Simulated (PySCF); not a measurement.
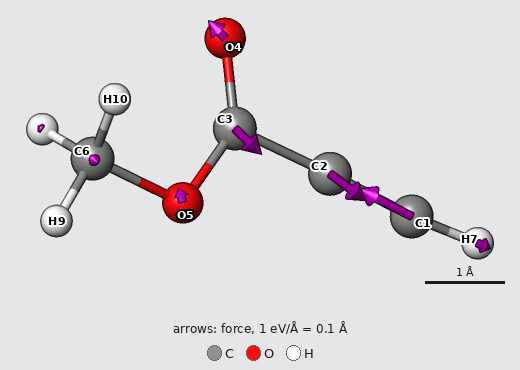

Starting geometry of C4H4O2 with the computed forces as purple arrows. The picture is a ball-and-stick view, seen at a tilt.

The start comes from MMFF94s. Its atoms were then displaced at random by about 0.03 Å.

All numbers below come from PBE0-D3(BJ)/def2-SVP geometry optimisation, gas phase in PySCF 2.14.0, density-fitted response routines. 

**What follows when this structure is relaxed?**

It isn't relaxed: the largest force vector, on a C atom, is 8.53 eV/Å. The final displacements follow the starting forces only in part (cosine between the two patterns 0.53). The energy falls by 0.702 eV in 8 geometry steps. The largest move after the best rigid fit is that of an O atom, 0.10 Å. By element the largest moves are O 0.10 Å, C 0.08 Å, H 0.07 Å. Near-neighbour distances that change, for instance: C–C 1.284 → 1.210 Å, C–H 1.031 → 1.075 Å, C–C 1.484 → 1.453 Å, C–O 1.175 → 1.202 Å. Among the angles between lasting bonds that change: O–C–O 136.0° → 124.6°, C–C–O 114.2° → 124.2°, H–C–H 103.9° → 110.4°.

The PBE0-D3(BJ)/def2-SVP geometry optimisation behind this (10 atoms in its input) took 28 s (wall time) on one thread of AMD EPYC 7B13, with a peak memory of 0.41 GiB. The host was shared, so the time is rough.
